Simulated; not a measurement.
```tsv
atom	x (Å)	y (Å)	z (Å)
C	0.4981	0.6223	-1.0506
C	0.1845	-0.1525	-1.9318
B	0.9479	1.5533	0.0638
F	0.2107	2.6124	0.3811
H	1.9548	1.3718	0.6795
H	-0.1013	-0.8271	-2.7087
```

Geometry: B3LYP/6-31G*.

These are results of isolated molecule in a Gaussian basis; Kohn-Sham density functional theory, functional PBE0, not measurements.

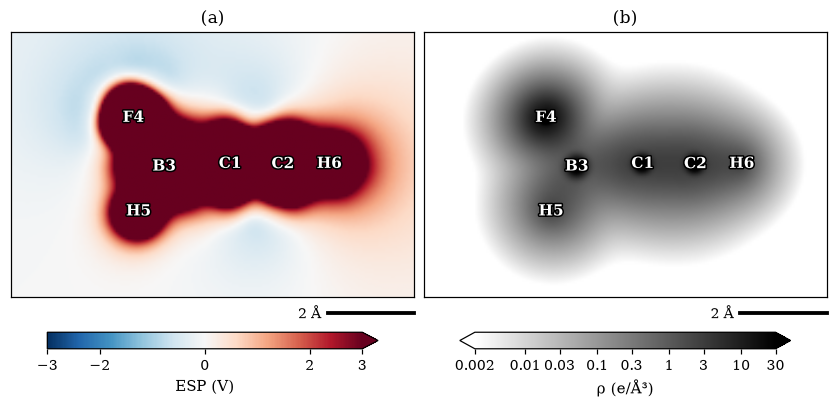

C2H2BF. (a) electrostatic potential; (b) total electron density on the molecular plane.

What do the fields say about this system?

Answer. The section cuts through C, B, F and H sites.
C–C (1.21 Å): the density is about 2.8 e/Å³ at the midpoint.
B–F (1.33 Å): ρ at the midpoint is about 2.2 e/Å³.
C–B (1.52 Å): ρ is about 1.5 e/Å³ halfway.
C–H (1.07 Å): the density is about 2.1 e/Å³ at the midpoint.
B–H (1.19 Å): the density is about 1.3 e/Å³ at the midpoint.
Outside the dense part of the molecule the potential is most negative (−0.8 V) near F4.

Time and hardware: the run behind this (6 atoms in its input) took 5.1 s of wall time on one thread of Arm Neoverse V1. The host was shared, so the time is rough. The program was a development build.
